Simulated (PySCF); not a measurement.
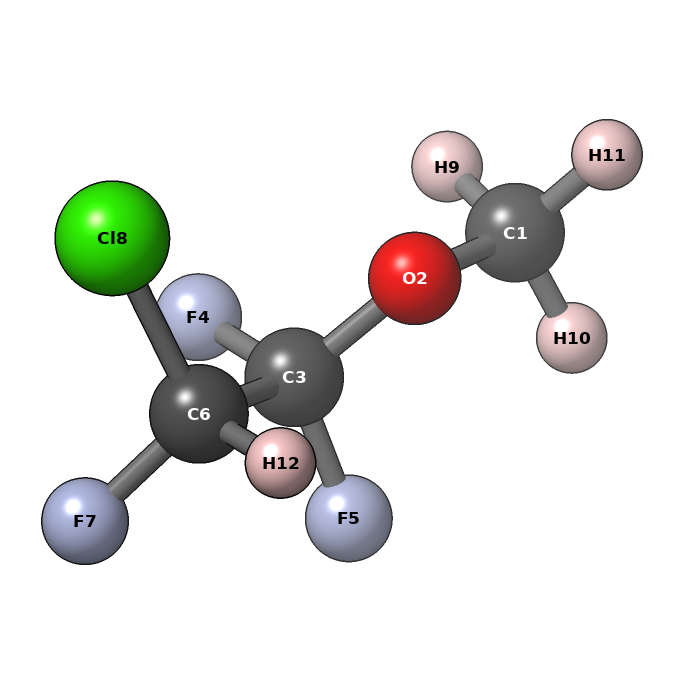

Atoms fade into the background with distance from the viewer. The computed structure is the end point of a PBE0-D3(BJ)/def2-SVP optimisation. No frequency run is at hand to confirm it as a minimum.

Q: Which atoms or bonds are stereogenic?

A: Centres: C6.

Q: What are the Cahn–Ingold–Prelog descriptors?

A: C6: R (priorities Cl8 > F7 > C3 > H12).

Q: Write the isomeric SMILES.

A: COC(F)(F)[C@H](F)Cl

Cost: the PBE0-D3(BJ)/def2-SVP geometry optimisation behind this (12 atoms in its input) took 93 s of wall time on one thread (processor not recorded).
